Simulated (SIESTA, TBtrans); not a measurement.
# 9 atomic layers of GaSb(001), Sb-terminated, between W(100) leads (relaxed at zero bias, lead layers held): electron transport

Aim: how much does the transmission of 9 atomic layers of GaSb(001), Sb-terminated, between W(100) leads (relaxed at zero bias, lead layers held) hang on the level of theory, and what does each level cost? The current runs along the third cell vector; the first and last atoms are layers of the leads.

Main program and level: SIESTA 5.4.2 and TBtrans 5.4.2; PBE, numerical atomic orbitals (DZP), PseudoDojo norm-conserving files converted to PSML; other levels are named step by step, in the first sound run; inputs show where later runs differ.

## Step 1: The structure

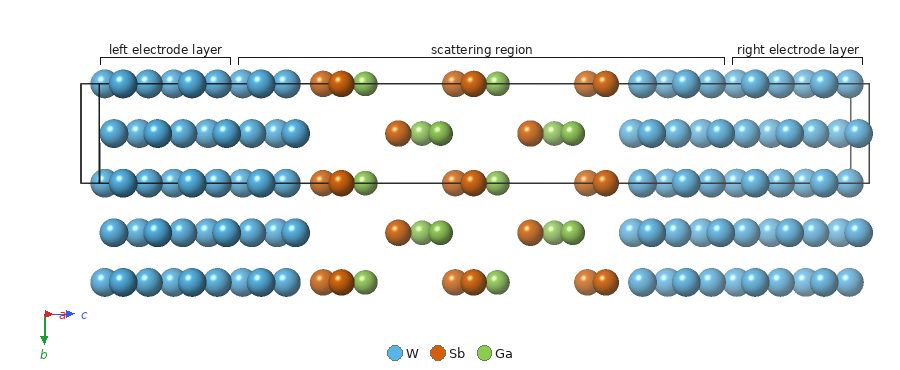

Start, viewed from the side, with the c axis across the page; tungsten blue, antimony orange, gallium green. 1×2×1 cells are drawn. Some periodic images of atoms are drawn too.

The cell holds 35 atoms: 26 W, 5 Sb and 4 Ga. Cell: a = 4.497 Å, b = 4.497 Å, c = 35.507 Å, α = 90.0°, β = 90.0°, γ = 90.0°. Regions: left electrode layer, 8 atoms (8 W); scattering region, 19 atoms (10 W, 5 Sb and 4 Ga); right electrode layer, 8 atoms (8 W). The structure's axis is c.

## Step 2: Relaxing the channel

The cell was put together by a script, and a conductance hangs on how the channel binds, so the channel relaxes first, in a cell of fixed length. The input lists the atoms that are held; the electrode layers are among them, since they must match the electrode run.

Contents of RELAX.fdf:

```
SystemLabel RELAX
NumberOfAtoms 35
NumberOfSpecies 3
%block ChemicalSpeciesLabel
  1 74 W
  2 51 Sb
  3 31 Ga
%endblock ChemicalSpeciesLabel
LatticeConstant 1.0 Ang
%block LatticeVectors
  4.497199 0.000000 0.000000
  0.000000 4.497199 0.000000
  0.000000 0.000000 35.506821
%endblock LatticeVectors
AtomicCoordinatesFormat Ang
%block AtomicCoordinatesAndAtomicSpecies
  0.000000 0.000000 0.795000 1
  2.248600 2.248600 0.795000 1
  2.248600 0.000000 2.385000 1
  0.000000 2.248600 2.385000 1
  0.000000 0.000000 3.975000 1
  2.248600 2.248600 3.975000 1
  2.248600 0.000000 5.565000 1
  0.000000 2.248600 5.565000 1
  0.000000 0.000000 7.155000 1
  2.248600 2.248600 7.155000 1
  2.248600 0.000000 8.745000 1
  0.000000 2.248600 8.745000 1
  0.000000 0.000000 10.864410 2
  2.248600 0.000000 12.387910 3
  2.248600 2.248600 13.911410 2
  0.000000 2.248600 15.434910 3
  0.000000 0.000000 16.958410 2
  2.248600 0.000000 18.481910 3
  2.248600 2.248600 20.005410 2
  0.000000 2.248600 21.528910 3
  0.000000 0.000000 23.052410 2
  2.248600 0.000000 25.171821 1
  0.000000 2.248600 25.171821 1
  0.000000 0.000000 26.761821 1
  2.248600 2.248600 26.761821 1
  2.248600 0.000000 28.351821 1
  0.000000 2.248600 28.351821 1
  0.000000 0.000000 29.941821 1
  2.248600 2.248600 29.941821 1
  2.248600 0.000000 31.531821 1
  0.000000 2.248600 31.531821 1
  0.000000 0.000000 33.121821 1
  2.248600 2.248600 33.121821 1
  2.248600 0.000000 34.711821 1
  0.000000 2.248600 34.711821 1
%endblock AtomicCoordinatesAndAtomicSpecies
XC.Functional GGA
XC.Authors PBE
PAO.BasisSize DZP
PAO.EnergyShift 0.01 Ry
PAO.SplitNorm 0.15
Mesh.Cutoff 200 Ry
ElectronicTemperature 1200 K
Spin non-polarized
MaxSCFIterations 100
SCF.MustConverge false
SCF.DM.Tolerance 0.001
SCF.H.Tolerance 0.01 eV
SCF.Mixer.Method Pulay
SCF.Mixer.Weight 0.1
SCF.Mixer.History 8
WriteMullikenPop 1
%block kgrid.MonkhorstPack
  3 0 0 0.0
  0 3 0 0.0
  0 0 1 0.0
%endblock kgrid.MonkhorstPack
MD.TypeOfRun Broyden
MD.Steps 14
MD.MaxForceTol 0.1 eV/Ang
MD.MaxDispl 0.15 Ang
Geometry.Must.Converge false
WriteForces true
WriteMDXmol true
%block Geometry.Constraints
  atom [1 -- 8]
  atom [28 -- 35]
%endblock Geometry.Constraints
```

Launch:

```
$ OMP_NUM_THREADS=1 mpirun -n 4 siesta RELAX.fdf > relax.out
```

The program printed:

```text
[set-up: chosen lines alone; mixer, timer, moment and ruler lines and repeats of a warning are left out throughout]
                           *  WELCOME TO SIESTA  *
reinit: Reading from file RELAX.fdf
reinit: System Label: RELAX
Semicore shell(s) with  8 electrons included in the valence for W
Semicore shell(s) with 10 electrons included in the valence for Sb
Semicore shell(s) with 10 electrons included in the valence for Ga
%block PAO.Basis                 # Define Basis set
# WARNING: This information might be incomplete!
W                     5                    # Species label, number of l-shells
 n=5   0   1                         # n, l, Nzeta
   2.777
   1.000
 n=6   0   2                         # n, l, Nzeta
   6.681      4.937
   1.000      1.000
 n=5   1   1                         # n, l, Nzeta
   3.293
   1.000
 n=6   1   1                         # n, l, Nzeta
   6.681
   1.000
 n=5   2   2                         # n, l, Nzeta
   5.647      3.913
   1.000      1.000
Sb                    4                    # Species label, number of l-shells
 n=5   0   2                         # n, l, Nzeta
   5.307      3.824
   1.000      1.000
 n=5   1   2                         # n, l, Nzeta
   6.817      4.987
   1.000      1.000
 n=4   2   1                         # n, l, Nzeta
   3.101
   1.000
 n=5   2   1                         # n, l, Nzeta
   6.817
   1.000
Ga                    4                    # Species label, number of l-shells
 n=4   0   2                         # n, l, Nzeta
   5.761      4.135
   1.000      1.000
 n=4   1   2                         # n, l, Nzeta
   7.969      5.866
   1.000      1.000
 n=3   2   1                         # n, l, Nzeta
   3.094
   1.000
 n=4   2   1                         # n, l, Nzeta
   7.969
   1.000
%endblock PAO.Basis
siesta: System type = bulk
initatomlists: Number of atoms, orbitals, and projectors:     35   656   994
redata: Spin configuration                          = none
redata: Mesh Cutoff                                 =   200.0000 Ry
redata: Max. number of SCF Iter                     =      100
Total number of electrons:   491.000000
siesta: k-grid: Number of k-points = 5
  [ 1 -- 8 ]
  [ 28 -- 35 ]
                        Begin Broyden opt. move =      0
Attempting to read DM from file... Failed...
InitMesh: MESH = 40 x 40 x 320 = 512000
InitMesh: Mesh cutoff (required, used) =   200.000   218.644 Ry
[...]
iscf     Eharris(eV)        E_KS(eV)     FreeEng(eV)     dDmax    Ef(eV) dHmax(eV)
   scf:    1   -73858.433561   -74180.878239   -74181.522697  1.059106 -2.420255 63.647409
   scf:    2     -602.458607   -50747.031164   -50748.042252  2.959096 -4.293756948.277969
   scf:    3   -70518.581257   -74115.357006   -74115.896764  3.055418 -2.926598 87.010774
   scf:    4   -74373.049759   -74291.029336   -74291.500780  0.169439 -2.758657 34.756287
   scf:    5   -74327.546897   -74314.170224   -74314.740654  0.086693 -2.798214 17.566342
   scf:    6   -74313.534316   -74319.816302   -74320.492184  0.114407 -2.947973 12.164727
   scf:    7   -74319.157222   -74320.334427   -74321.011623  0.025171 -2.962563 10.486943
   scf:    8   -74319.378460   -74324.529745   -74325.133232  0.127467 -3.342429  5.362435
   scf:    9   -74322.727526   -74325.599519   -74326.277699  0.063061 -3.313373  5.304058
   scf:   10   -74324.956641   -74325.355491   -74326.044672  0.013635 -3.308494  5.938889
   scf:   11   -74326.815487   -74326.243794   -74326.918771  0.009375 -3.308266  2.635250
   scf:   12   -74326.580740   -74326.444013   -74327.110034  0.006696 -3.325233  1.787887
[... 129 or more further cycles, with the geometry moves between them ...]
   scf:    1   -74302.766358   -74319.315459   -74320.005789  0.047502 -3.282404 16.739391
   scf:    2   277361.443393    42553.835221    42553.261920  3.554482 -2.033195**********
   scf:    3   -76479.523915   -74315.681897   -74316.214006  3.553835 -3.407140 17.063792
   scf:    4   -74324.323217   -74325.734903   -74326.326650  0.060178 -3.324457  9.491999
   scf:    5   -74327.326630   -74327.467741   -74328.062423  0.021202 -3.321151  1.908664
   scf:    6   -74327.594364   -74327.582628   -74328.184995  0.010098 -3.312268  0.894990
   scf:    7   -74327.607634   -74327.598314   -74328.202421  0.002382 -3.308729  0.687754
   scf:    8   -74327.608390   -74327.604263   -74328.209265  0.001015 -3.306445  0.517307
   scf:    9   -74327.610733   -74327.610965   -74328.216497  0.001401 -3.301939  0.064605
   scf:   10   -74327.611201   -74327.611344   -74328.216466  0.000346 -3.301587  0.097223
   scf:   11   -74327.611311   -74327.611464   -74328.216708  0.000306 -3.302239  0.011817
   scf:   12   -74327.611553   -74327.611512   -74328.216718  0.000112 -3.302263  0.004069
SCF Convergence by DM+H criterion
max |DM_out - DM_in|         :     0.0001119525
max |H_out - H_in|      (eV) :     0.0040692641
SCF cycle converged after 12 iterations
[...]
siesta: E_KS(eV) =           -74327.6115
[...]
Max    0.095627    constrained
[...]
outcoor: Relaxed atomic coordinates (Ang):
[...]
siesta: Final energy (eV):
siesta:  Band Struct. =  -14185.345161
siesta:       Kinetic =   28371.311367
siesta:       Hartree =   90587.327259
siesta:         Edftu =       0.000000
siesta:       Eso     =       0.000000
siesta:    Ext. field =       0.000000
siesta:         Exch. =  -15989.582129
siesta:         Corr. =   -1087.132689
siesta:     Bulk bias =       0.000000
siesta:   Exch.-corr. =  -17076.714818
siesta:  Ion-electron = -212327.975331
siesta:       Ion-ion =   36118.440010
siesta:       Ekinion =       0.000000
siesta: D3 dispersion =       0.000000
siesta:         Total =  -74327.611512
siesta:         Fermi =      -3.302263
[...]
WARNING: BASIS_ENTHALPY and BASIS_HARRIS_ENTHALPY files are deprecated. They will be removed in future releases.
[...]
Job completed
Job completed
```

It took 10 min on 4 MPI ranks of Arm Neoverse V1, shared host; peak memory 1.2 GiB.

Relaxation path:

```csv
step,energy less that of the first step (eV)
1,0.0000
2,-0.2445
3,-0.7571
4,-0.9271
5,-0.9554
6,-1.0170
7,-1.0221
8,-1.0501
9,-1.0500
```

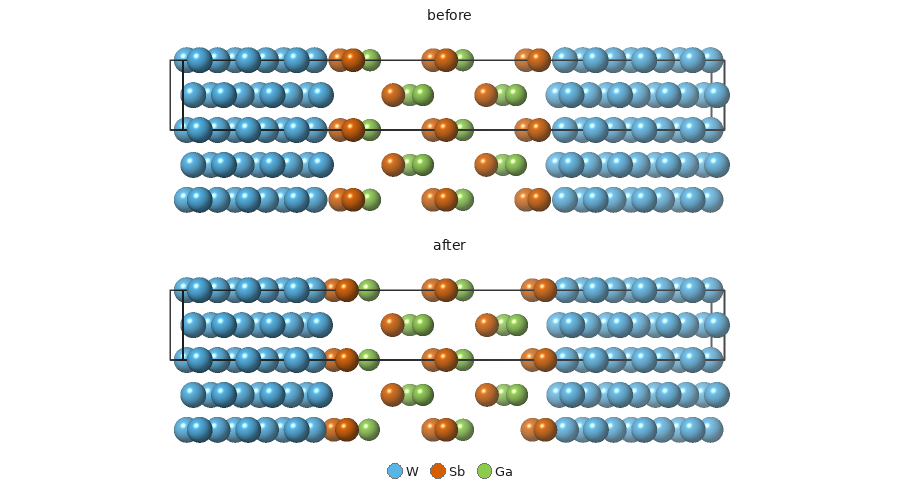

Before and after, at one scale.

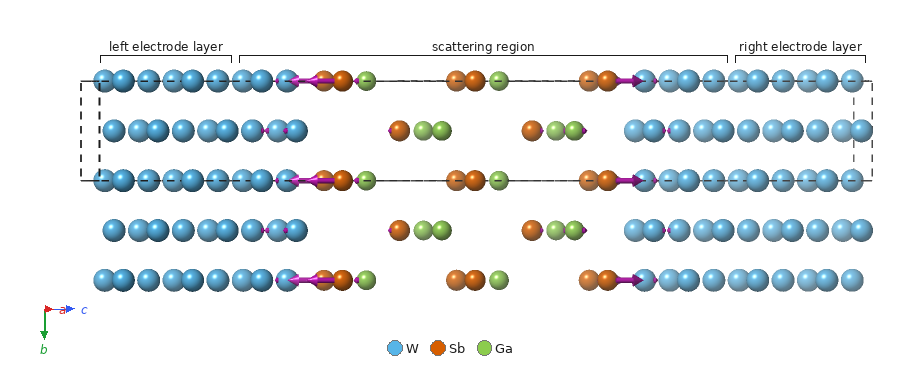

Displacements in the relaxation, exaggerated; the longest in the cell stands for 0.42 Å. 1×2×1 cells are drawn. Some periodic images of atoms are drawn too.

The atoms that moved most (Å):

```csv
atom,dx,dy,dz,length
Sb13,0.000,0.000,-0.417,0.417
Sb21,0.000,0.000,0.408,0.408
Ga14,0.000,0.000,-0.077,0.077
Ga20,0.000,0.000,0.075,0.075
W22,0.000,0.000,0.067,0.067
W12,0.000,0.000,-0.066,0.066
W25,0.000,0.000,-0.052,0.052
W10,0.000,0.000,0.051,0.051
```

Final coordinates:

```xyz
35
Lattice="4.4972 0.0000 0.0000 0.0000 4.4972 0.0000 0.0000 0.0000 35.5068" Properties=species:S:1:pos:R:3 pbc="T T T"
W     0.0000    0.0000    0.7950
W     2.2486    2.2486    0.7950
W     2.2486    0.0000    2.3850
W     0.0000    2.2486    2.3850
W     0.0000    0.0000    3.9750
W     2.2486    2.2486    3.9750
W     2.2486    0.0000    5.5650
W     0.0000    2.2486    5.5650
W     0.0000    0.0000    7.1503
W     2.2486    2.2486    7.2064
W     2.2486    0.0000    8.6968
W     0.0000    2.2486    8.6788
Sb    0.0000    0.0000   10.4477
Ga    2.2486    0.0000   12.3108
Sb    2.2486    2.2486   13.8612
Ga    0.0000    2.2486   15.4318
Sb    0.0000    0.0000   16.9583
Ga    2.2486    0.0000   18.4844
Sb    2.2486    2.2486   20.0548
Ga    0.0000    2.2486   21.6037
Sb    0.0000    0.0000   23.4609
W     2.2486    0.0000   25.2385
W     0.0000    2.2486   25.2206
W     0.0000    0.0000   26.7691
W     2.2486    2.2486   26.7103
W     2.2486    0.0000   28.3612
W     0.0000    2.2486   28.3632
W     0.0000    0.0000   29.9418
W     2.2486    2.2486   29.9418
W     2.2486    0.0000   31.5318
W     0.0000    2.2486   31.5318
W     0.0000    0.0000   33.1218
W     2.2486    2.2486   33.1218
W     2.2486    0.0000   34.7118
W     0.0000    2.2486   34.7118
```

This step gave:

```yaml
free_energy: -74328.2167 eV
fermi_energy: -3.302 eV
orbitals: 656
largest_force_component_on_a_free_atom: 0.09563 eV/Å
geometry_steps: 10
```

The path lists 9 of the run's 10 geometries; the energy of the last one is missing from the table. From the first geometry to the last the energy changes by -1.06 eV.

## Step 3: One principal layer of the lead

This step: PBE, numerical atomic orbitals (DZP), PseudoDojo norm-conserving files converted to PSML; periodic bulk run (SIESTA 5.4.2).

System of this step: principal layer of the lead. The cell holds 8 atoms: 8 W. Its edges and angles: a = 4.497 Å, b = 4.497 Å, c = 6.360 Å, α = 90.0°, β = 90.0°, γ = 90.0°. The structure's axis is c.

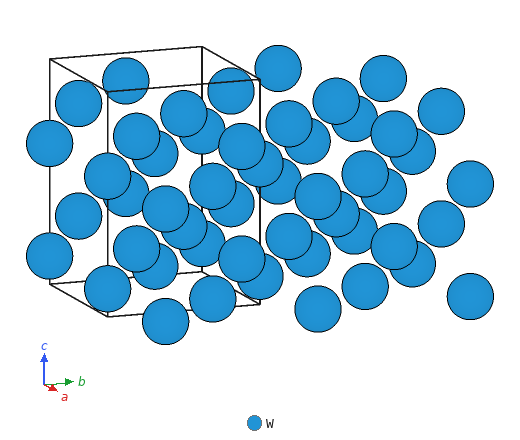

The cell of this step (tungsten blue). 2×2×1 cells are drawn. Some periodic images of atoms are drawn too.

The half-infinite leads enter through self-energies, which come from the Hamiltonian of one bulk principal layer. This run also gives the lead's Fermi level, to which the junction is matched.

Contents of ELEC.fdf:

```
SystemLabel ELEC
NumberOfAtoms 8
NumberOfSpecies 3
%block ChemicalSpeciesLabel
  1 74 W
  2 51 Sb
  3 31 Ga
%endblock ChemicalSpeciesLabel
LatticeConstant 1.0 Ang
%block LatticeVectors
  4.497199 0.000000 0.000000
  0.000000 4.497199 0.000000
  0.000000 0.000000 6.360000
%endblock LatticeVectors
AtomicCoordinatesFormat Ang
%block AtomicCoordinatesAndAtomicSpecies
  0.000000 0.000000 0.795000 1
  2.248600 2.248600 0.795000 1
  2.248600 0.000000 2.385000 1
  0.000000 2.248600 2.385000 1
  0.000000 0.000000 3.975000 1
  2.248600 2.248600 3.975000 1
  2.248600 0.000000 5.565000 1
  0.000000 2.248600 5.565000 1
%endblock AtomicCoordinatesAndAtomicSpecies
XC.Functional GGA
XC.Authors PBE
PAO.BasisSize DZP
PAO.EnergyShift 0.01 Ry
PAO.SplitNorm 0.15
Mesh.Cutoff 300 Ry
ElectronicTemperature 300 K
Spin non-polarized
MaxSCFIterations 200
SCF.MustConverge true
SCF.DM.Tolerance 0.0001
SCF.H.Tolerance 0.001 eV
SCF.Mixer.Method Pulay
SCF.Mixer.Weight 0.05
SCF.Mixer.History 10
WriteMullikenPop 1
%block kgrid.MonkhorstPack
  6 0 0 0.0
  0 6 0 0.0
  0 0 16 0.0
%endblock kgrid.MonkhorstPack
Diag.ParallelOverK true
TS.HS.Save true
TS.DE.Save true
```

Launch:

```
$ OMP_NUM_THREADS=1 mpirun -n 4 siesta ELEC.fdf > periodic.lead.out
```

The program printed:

```text
[set-up: chosen lines alone; mixer, timer, moment and ruler lines and repeats of a warning are left out throughout]
                           *  WELCOME TO SIESTA  *
reinit: Reading from file ELEC.fdf
reinit: System Label: ELEC
Semicore shell(s) with  8 electrons included in the valence for W
Semicore shell(s) with 10 electrons included in the valence for Sb
Semicore shell(s) with 10 electrons included in the valence for Ga
%block PAO.Basis                 # Define Basis set
# WARNING: This information might be incomplete!
W                     5                    # Species label, number of l-shells
 n=5   0   1                         # n, l, Nzeta
   2.777
   1.000
 n=6   0   2                         # n, l, Nzeta
   6.681      4.937
   1.000      1.000
 n=5   1   1                         # n, l, Nzeta
   3.293
   1.000
 n=6   1   1                         # n, l, Nzeta
   6.681
   1.000
 n=5   2   2                         # n, l, Nzeta
   5.647      3.913
   1.000      1.000
Sb                    4                    # Species label, number of l-shells
 n=5   0   2                         # n, l, Nzeta
   5.307      3.824
   1.000      1.000
 n=5   1   2                         # n, l, Nzeta
   6.817      4.987
   1.000      1.000
 n=4   2   1                         # n, l, Nzeta
   3.101
   1.000
 n=5   2   1                         # n, l, Nzeta
   6.817
   1.000
Ga                    4                    # Species label, number of l-shells
 n=4   0   2                         # n, l, Nzeta
   5.761      4.135
   1.000      1.000
 n=4   1   2                         # n, l, Nzeta
   7.969      5.866
   1.000      1.000
 n=3   2   1                         # n, l, Nzeta
   3.094
   1.000
 n=4   2   1                         # n, l, Nzeta
   7.969
   1.000
%endblock PAO.Basis
siesta: System type = bulk
initatomlists: Number of atoms, orbitals, and projectors:      8   152   256
redata: Spin configuration                          = none
redata: Mesh Cutoff                                 =   300.0000 Ry
redata: Max. number of SCF Iter                     =      200
Total number of electrons:   112.000000
siesta: k-grid: Number of k-points = 312
Attempting to read DM from file... Failed...
InitMesh: MESH = 48 x 48 x 72 = 165888
InitMesh: Mesh cutoff (required, used) =   300.000   314.848 Ry
[...]
iscf     Eharris(eV)        E_KS(eV)     FreeEng(eV)     dDmax    Ef(eV) dHmax(eV)
   scf:    1   -16476.007935   -16500.896190   -16500.900417  1.044238 -1.955937  5.315237
   scf:    2   -16502.315312   -16501.611034   -16501.615949  0.023557 -2.026431  4.903682
   scf:    3   -16508.234701   -16505.693063   -16505.698401  0.251295 -2.965513  0.025599
   scf:    4   -16505.693938   -16505.694057   -16505.699251  0.006399 -2.942671  0.096520
   scf:    5   -16505.695919   -16505.695063   -16505.700224  0.009257 -2.963990  0.009950
   scf:    6   -16505.695061   -16505.695062   -16505.700224  0.000090 -2.963917  0.010441
   scf:    7   -16505.695079   -16505.695072   -16505.700236  0.000881 -2.967606  0.000272
   scf:    8   -16505.695072   -16505.695072   -16505.700236  0.000012 -2.967636  0.000286
SCF Convergence by DM+H criterion
max |DM_out - DM_in|         :     0.0000118398
max |H_out - H_in|      (eV) :     0.0002859926
SCF cycle converged after 8 iterations
[...]
siesta: E_KS(eV) =           -16505.6951
[...]
Max    0.000010    constrained
[...]
siesta: Final energy (eV):
siesta:  Band Struct. =   -3528.795237
siesta:       Kinetic =    4407.128239
siesta:       Hartree =    1755.997812
siesta:         Edftu =       0.000000
siesta:       Eso     =       0.000000
siesta:    Ext. field =       0.000000
siesta:         Exch. =   -3359.630577
siesta:         Corr. =    -244.122863
siesta:     Bulk bias =       0.000000
siesta:   Exch.-corr. =   -3603.753441
siesta:  Ion-electron =   -8968.700015
siesta:       Ion-ion =  -10096.367668
siesta:       Ekinion =       0.000000
siesta: D3 dispersion =       0.000000
siesta:         Total =  -16505.695072
siesta:         Fermi =      -2.967636
[...]
WARNING: BASIS_ENTHALPY and BASIS_HARRIS_ENTHALPY files are deprecated. They will be removed in future releases.
[...]
Mulliken Atomic Populations:
Atom #   charge [q] valence [e]  Species
     1    -0.000000   14.000000  W
     2     0.000001   13.999999  W
     3    -0.000000   14.000000  W
     4    -0.000000   14.000000  W
     5    -0.000000   14.000000  W
     6     0.000001   13.999999  W
     7    -0.000000   14.000000  W
     8    -0.000000   14.000000  W
--------------------
 Total     0.000000
[...]
Job completed
Job completed
```

Run time: 26 s. Hardware: 4 MPI ranks; peak memory 0.88 GiB.

Numbers from this step:

```
free energy                                    : -16505.7002 eV
Fermi energy                                   : -2.968 eV
orbitals                                       : 152
largest coupling past the next principal layer : 0 eV
```

SIESTA lists orbital radii in bohr. The longest on the lead's atoms, 6.68 bohr, is 3.54 Å, so two such orbitals overlap up to 7.07 Å; the nearest atoms of layers two apart are 8.26 Å apart. The projectors of the pseudopotentials let the Hamiltonian reach a little farther than the overlap.

A principal layer may touch only the next one. The stored Hamiltonian has no element past the next layer.

[end of part 1 of 3]

[Logs are printed without paths, hosts, clocks, repeated set-up lines and the standing remarks that a program may print on its own settings, such as how far it seeks lower states.]

[Hosts, paths, dates, database ids (printed as entryN), source tags and the programs' standing remarks are cut or masked in the printed files.]

[The hand estimate by Mott's formula is printed only where it lies within 25 % of the full integral.]
